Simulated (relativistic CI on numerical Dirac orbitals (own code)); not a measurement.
**Relativistic CI calculation for Mo²⁺**

- system: Mo²⁺.
- method: Dirac-Coulomb-Breit CI, KLI orbitals optimised for each configuration, model QED (radiative potential, 1s self-energy scaled to tabulated hydrogen-like ionisation energies), valence Slater integrals scaled by 0.9, multiplet model of photoemission in the sudden approximation in a parametric crystal field (relativistic CI on numerical Dirac orbitals, in-house)

Input:
```
atom Mo  Z=42  charge=2  electrons=40
nucleus A=98  rms_radius_fm=4.4091
hamiltonian dirac-coulomb  breit=on  qed=on  c_scale=1
orbitals kli  potential=per-configuration
slater_scale 0.9
correlation none
mixing on
configurations
  [Kr] 4d4
  [Kr] 4d3
end
photoemission 4d valence T=300 lorentz=0.3 gauss=0.5
crystal_field Oh 10Dq=21300
```

The program writes its results to a structured record and prints no log; tables and figures of this report are taken from that record.

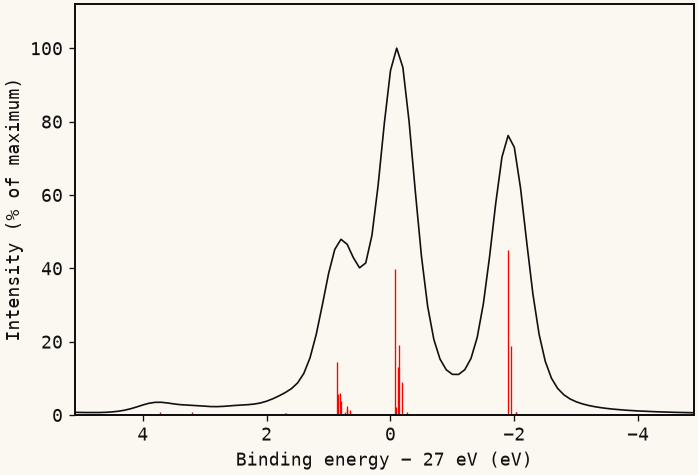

*4d valence photoemission of Mo²⁺ (molybdenum, Z = 42), [Kr] 4d⁴, in a field of Oh symmetry with 10Dq = 21,300 cm⁻¹. Sticks are the strongest transitions, on a scale of their own. Multiplet model: relativistic Dirac–Coulomb–Breit theory, one configuration a step, Slater integrals scaled by 0.9, 300 K, Voigt broadening (Lorentzian 0.3 eV, Gaussian 0.5 eV full widths), computed with a radial Dirac CI code.*

The main maxima lie at 25.1 eV (76), 26.9 eV (100) and 27.8 eV (48), heights in % of the largest; the centroid is at 26.6 eV. The ground state has S = 1.03.

Results in brief:

| quantity | value |
| --- | --- |
| outcome | converged |
| hardware | 1 CPU thread, shared host |

Remarks:

Caveats: free-ion energies without screening by ligands, so binding energies differ from solids by tens of eV.
